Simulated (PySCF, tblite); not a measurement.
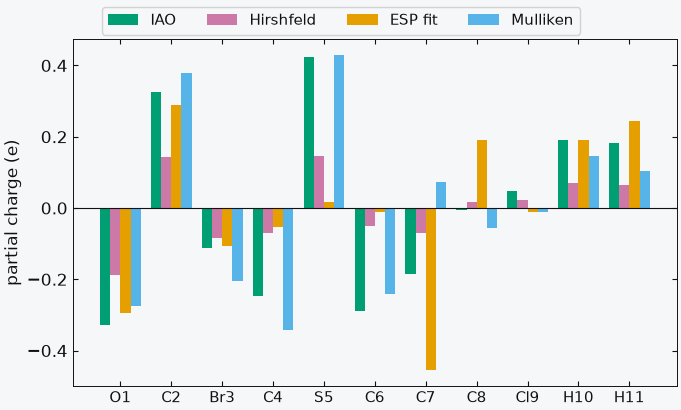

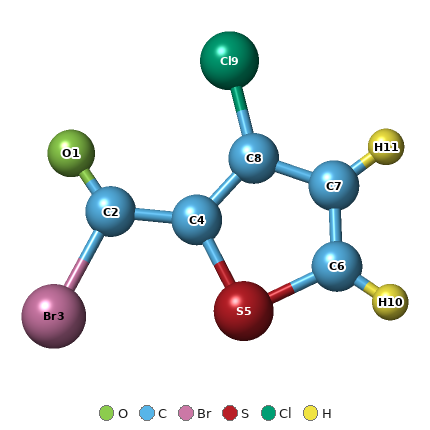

Atomic charges of C₅H₂BrClOS, SMILES O=C(Br)c1sccc1Cl by 4 schemes, PBE0/pcSseg-1 in PySCF 2.14.0, at a GFN2-xTB geometry (a minimum by its frequencies).

Q: Which atom is the most negative in each scheme?

A: IAO: O1 (−0.33 e); Hirshfeld: O1 (−0.19 e); ESP fit: C7 (−0.45 e); Mulliken: C4 (−0.34 e).

Q: On which atom do the schemes disagree most?

A: On C7: IAO −0.19, Hirshfeld −0.07, ESP fit −0.45, Mulliken 0.07 e.

Caveats: the tight-binding geometry is rougher than a DFT one and adds to the error; one conformer of a flexible molecule.
